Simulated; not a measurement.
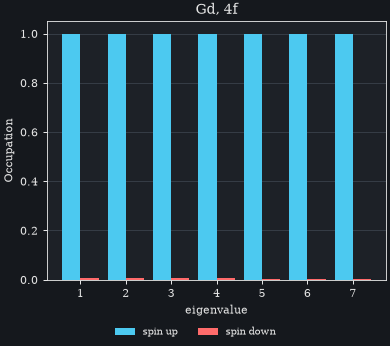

Eigenvalues of the local occupation matrix of the f shell (Löwdin-orthogonalised atomic projectors).

Input of the run:

```
crystal:
  lattice:
    - [3.4350017551, 0.0, 0.0]
    - [0.0, 3.4350017551, 0.0]
    - [0.0, 0.0, 3.4350017551]
  atoms:
    - { symbol: Gd, position: [0.0, 0.0, 0.0], spin: 7.0 }
    - { symbol: Rh, position: [0.5, 0.5, 0.5] }
basis:
  ecutwfc: 420
kpoints:
  mp_grid: { grid: [6, 6, 6] }
hamiltonian:
  xc: pbe
  hubbard: { sites: [{ species: Gd, l: f, u_eff: 6.0 }] }
scf:
  occupations: { method: gaussian, width: 0.1 }
output:
  forces: true
  stress: true
  eigenvalues: true
  hubbard: { sites: [{ species: Gd, l: f }] }
  populations: true
magnetization:
  spin_polarized: true
```

Launched with:
```bash
dft run input.yaml --threads 4 --pin off --max-ram 10240MiB --backend cpu --events-out ev --progress --plain --runs-dir out
```

Question: How many states of the shell are filled, counting eigenvalues over 0.6?

Answer: Counting eigenvalues over 0.6 as filled, Gd has 7 filled f states (f⁷), 7 up and 0 down; the eigenvalues sum to 7.0.

The run may have settled in a state above the lowest, so this need not be the ground state. The k mesh is coarse for this system. Spin-orbit coupling is left out, which matters for Gd. Open shells can settle in several states, and this one need not be the lowest.

Run time: the PBE+U single point behind this (2 atoms in its input) needed 2.2 s of wall time on 4 threads of Arm Neoverse V1, with a peak memory of 0.42 GiB. The host was shared, and the program was a development build.
